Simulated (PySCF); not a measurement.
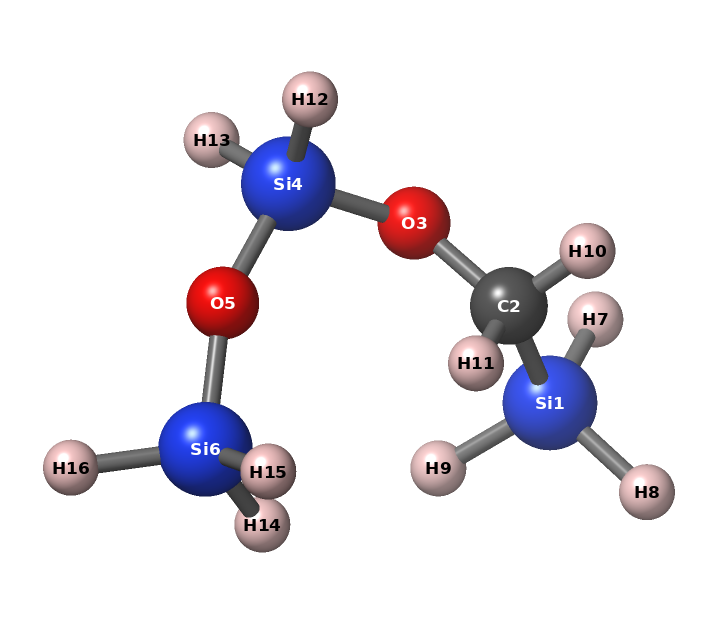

The geometry was computed by an optimisation with GFN2-xTB. No frequency run is at hand to confirm it as a minimum. Properties computed with B3LYP/pcJ-1 indirect spin-spin coupling, non-relativistic, gas phase (PySCF 2.14.0). Isotopes: 13C, 1H, 17O, 29Si.

Give the spin–spin coupling constants of these pairs, with the number of bonds between them: Si1/H7, Si1/H8, Si4/H13, Si6/H16, C2/Si4, Si4/H15, Si4/H11, Si4/H16.

```csv
pair,bonds apart,J (Hz)
"Si1, H7",1,−221.3
"Si1, H8",1,−193.2
"Si4, H13",1,−280.7
"Si6, H16",1,−239.0
"C2, Si4",2,5.1
"Si4, H15",3,−0.9
"Si4, H11",3,−6.6
"Si4, H16",3,−3.2
```

The geometry is semi-empirical. Around Si such bond lengths and angles can be off by a tenth of an ångström or more and by several degrees, and values that hang on the shape move with them.

The B3LYP/pcJ-1 indirect spin-spin coupling run behind this (16 atoms in its input) took 1.7 min (wall time) on one thread of Arm Neoverse V1, with a peak memory of 1.2 GiB. The host was shared with other jobs, which can slow a run.
